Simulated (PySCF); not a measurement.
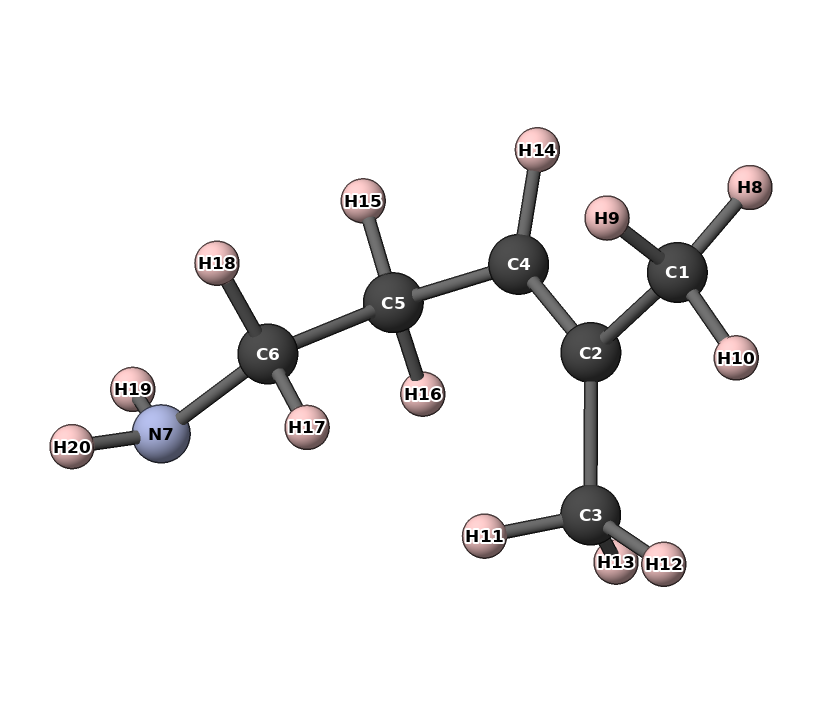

The questions are on isotropic NMR shieldings of the H atoms. Geometry: a frame of a GFN2-xTB molecular-dynamics simulation, not a minimum. Properties computed with GIAO PBE0/pcSseg-1 NMR shielding, non-relativistic, gas phase (PySCF 2.14.0).

List the isotropic NMR shieldings of the H atoms.

```json
{"atom": "H8", "σ (ppm)": "28.65"}
{"atom": "H9", "σ (ppm)": "29.83"}
{"atom": "H10", "σ (ppm)": "30.25"}
{"atom": "H11", "σ (ppm)": "30.41"}
{"atom": "H12", "σ (ppm)": "29.19"}
{"atom": "H13", "σ (ppm)": "27.93"}
{"atom": "H14", "σ (ppm)": "25.53"}
{"atom": "H15", "σ (ppm)": "29.55"}
{"atom": "H16", "σ (ppm)": "29.53"}
{"atom": "H17", "σ (ppm)": "30.17"}
{"atom": "H18", "σ (ppm)": "27.98"}
{"atom": "H19", "σ (ppm)": "33.78"}
{"atom": "H20", "σ (ppm)": "33.05"}
```

The PBE0/pcSseg-1 NMR shielding run behind this (20 atoms in its input) took 69 s (wall time) on one thread (processor not recorded).
